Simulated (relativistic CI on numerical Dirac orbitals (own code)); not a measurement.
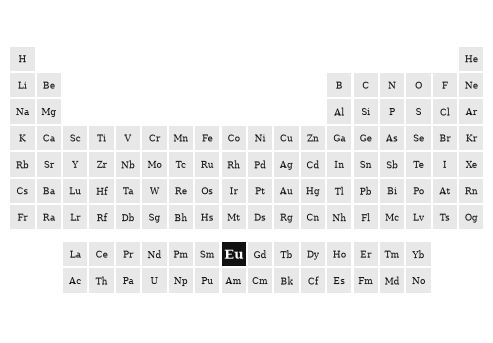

The place of europium in the periodic table.

Eu³⁺: relativistic CI calculation

Eu³⁺. Level asked for: Dirac-Coulomb-Breit CI, KLI orbitals optimised for each configuration, model QED (radiative potential, 1s self-energy scaled to tabulated hydrogen-like ionisation energies), numerical settings as typed (relativistic CI on numerical Dirac orbitals, in-house).

**Input**
```
atom Eu  Z=63  charge=3  electrons=60
nucleus A=153  rms_radius_fm=5.1115
hamiltonian dirac-coulomb  breit=on  qed=on  c_scale=1
orbitals kli  potential=per-configuration
slater_scale 1
correlation none
mixing on
grid step=0.0125 r_max=50.3
scf mixing=0.4 start=green max_iterations=1 tolerance=2e-08 node_fill=0.05
configurations
  [Xe] 4f6
end
```

Hardware: 1 CPU thread, shared host.

The run was one of a batch that the task file lists, launched with:
```bash
python <driver script> task.json out
```

The program writes its results to a structured record and prints no log; tables and figures of this report are taken from that record.

**Outcome**

```tsv
quantity	value
outcome	not converged
```

**Diagnosis**

One thing in this input was made wrong on purpose: iterations. The run did not meet its convergence test, so its last values are not results. Limits: SCF of 1s2 2s2 2p6 3s2 3p6 3d10 4s2 4p6 4d10 4f6 5s2 5p6 did not converge.
